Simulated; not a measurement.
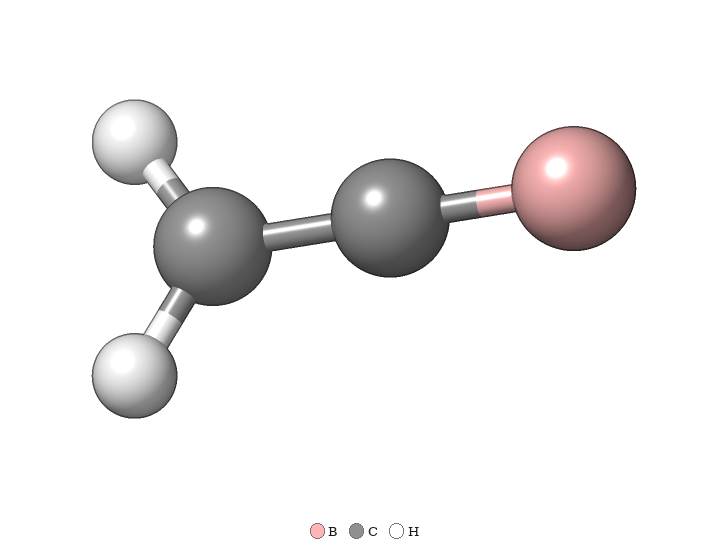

Charge 0, doublet. The geometry was computed by an optimisation with PBE0-D4/def2-TZVP. No frequency run is at hand to confirm it as a minimum. Level of theory: UHF-CCSD(T), frozen core/def2-TZVPP.

Computed properties:

The species is C₂H₂B.
- ⟨S²⟩ of the determinant: 1.111
- T1 diagnostic: 0.055

The determinant isn't a pure spin state (⟨S²⟩ up to 1.11).

Timing: the CCSD(T)/def2-TZVPP run behind this (5 atoms in its input) needed 18 s on 2 threads of Intel Xeon Platinum 8488C. The host was shared with other jobs. The program was a development build.
